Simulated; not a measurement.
# YCl3 monolayer in a perpendicular field

What dipole does a perpendicular field induce in the YCl3 monolayer, and does the gap follow? A positive field points along +c.

Main program and level: unnamed code; plane-wave DFT, PBE-D3(BJ), built-in PAW.

## Step 1: Set-up

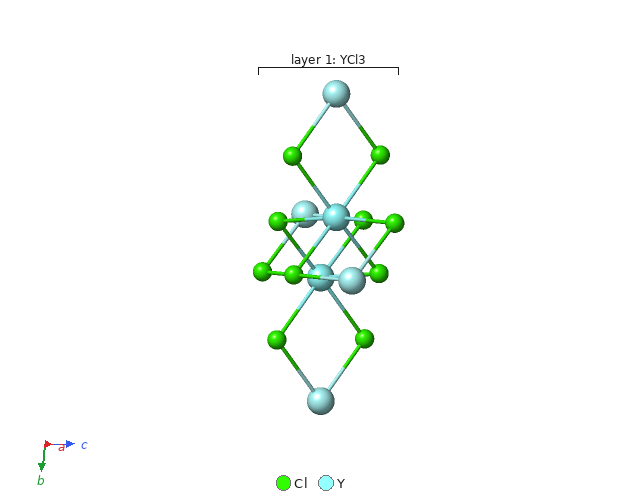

Start, viewed from the side, with the c axis across the page; chlorine green, yttrium light teal. Some periodic images of atoms are drawn too.

The cell holds 8 atoms: 6 Cl and 2 Y. Cell: a = 7.168 Å, b = 7.168 Å, c = 37.568 Å, α = 90.0°, β = 90.0°, γ = 120.0°. Vacuum lies along c.

## Step 2: Relaxing the slab

The starting cell is a guess, so the in-plane lattice and the atoms are relaxed first, with the slab cut off from its images along the normal.

File input.yaml:

```yaml
crystal:
  lattice:
    - [7.1675, 0.0, 0.0]
    - [-3.58375, 6.2072370816, 0.0]
    - [0.0, 0.0, 37.5683800007]
  atoms:
    - { symbol: Cl, position: [0.64, 0.0, 0.4565009191] }
    - { symbol: Cl, position: [0.0, 0.64, 0.4565009191] }
    - { symbol: Cl, position: [0.36, 0.36, 0.4565009191] }
    - { symbol: "Y", position: [0.3333333333, 0.6666666667, 0.5] }
    - { symbol: "Y", position: [0.6666666667, 0.3333333333, 0.5] }
    - { symbol: Cl, position: [0.36, 0.0, 0.5434990809] }
    - { symbol: Cl, position: [0.0, 0.36, 0.5434990809] }
    - { symbol: Cl, position: [0.64, 0.64, 0.5434990809] }
  periodic: [true, true, false]
kpoints:
  mp_grid: { grid: [6, 6, 1] }
hamiltonian:
  xc: pbe
  dispersion: d3bj
scf:
  occupations: { method: fermi_dirac, width: 0.05 }
  convergence: { dr2_threshold: 1.0e-09 }
relax:
  f_tol: 0.004
  max_steps: 90
  cell: {}
output:
  write_potential: true
  write_density: true
  volumetric_format: npy
```

The run is started by

```
$ dft run input.yaml --threads 2 --pin off --max-ram 3072MiB --backend cpu --events-out ev --progress --plain --runs-dir out
```

Then come: single point, field 0, start network; atoms held, field 0.1 V/Å; atoms held, field -0.1 V/Å; response, atoms held. Settings of the main run: cutoff 420 eV, 6×6×1 k-mesh, smearing width 0.02585 eV, 1 layers, stack YCl3 monolayer, PAW set soft 2.

**Question.** What will these runs give for the gap without field; and equivalent conductor thickness, atoms held?

The induced dipole equals that of a perfect conductor 3.84 Å thick, while the outer atoms lie 2.97 Å apart; an out-of-plane ε follows only once a thickness t is chosen, by 1 − 1/ε = 3.84 Å / t. The gap stays within 0.01 eV of 5.02 eV over the fields run, up to 0.1 V/Å in size. Semilocal functionals give gaps that are too small, and excitons are not included.

- gap without field: 5.02 eV
- ionisation energy, upper face: 8.35 eV
- electron affinity, upper face: 3.34 eV
- equivalent conductor thickness, atoms held: 3.84 Å

Spin-orbit coupling is left out.

Measured cost of this study's runs, whether or not they are used above (PBE-D3(BJ), YCl3, 8 atoms, k-mesh 6×6×1, cutoff 420 eV), all on 2 threads of Intel Xeon at 2.50GHz (Skylake/Cascade Lake), shared host:

| run | runs | wall time |
| --- | --- | --- |
| cell relaxation | 1 | 4.4 min |
| SCF, bands and DOS | 1 | 73 s |
| SCF and bands | 2 | 68 to 73 s each |

[Logs are printed without paths, hosts, clocks, repeated set-up lines and the standing remarks that a program may print on its own settings, such as how far it seeks lower states.]

[Hosts, paths, dates, database ids (printed as entryN), source tags and the programs' standing remarks are cut or masked in the printed files.]

[Maps of the electrostatic potential energy from the program leave out the sawtooth potential of an applied field or a dipole correction, so their vacuum need not be flat; planar profiles and work functions include it.]
